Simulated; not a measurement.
# Simulated scanning tunnelling microscopy of two layers of 1T-SnF₂

Constant-current images of two layers of 1T-SnF₂, simulated with PBE-D3(BJ), 24 × 24 k-points in the plane, at a sample bias of −2 V and +2 V. Heights count from the topmost atom.

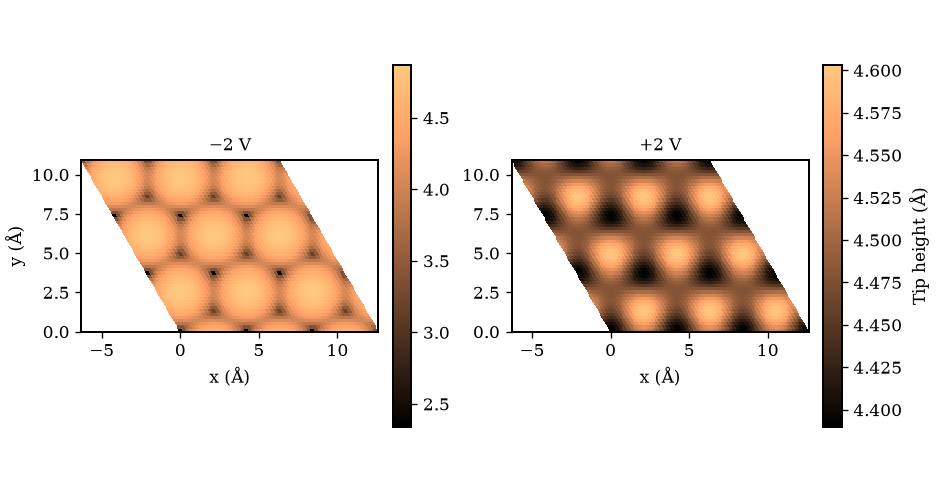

At −2 V, where electrons tunnel out of filled states of the sample, the tip stands highest over a Sn atom of the outermost layer, and its height varies by 2.53 Å. At +2 V, where electrons tunnel into empty states of the sample, the tip stands highest over an F atom of the outermost layer, and its height varies by 0.21 Å. The images rest on the density of states at the tip's centre (Tersoff–Hamann), without a real tip's shape or forces. The sheet is a model: the run doesn't tell whether it can be made.

The run (SCF and DOS, PBE-D3(BJ), SnF2, 6 atoms, k-mesh 24×24×1, cutoff 600 eV) took 2.5 min on 2 threads of Arm Neoverse N1, shared host.
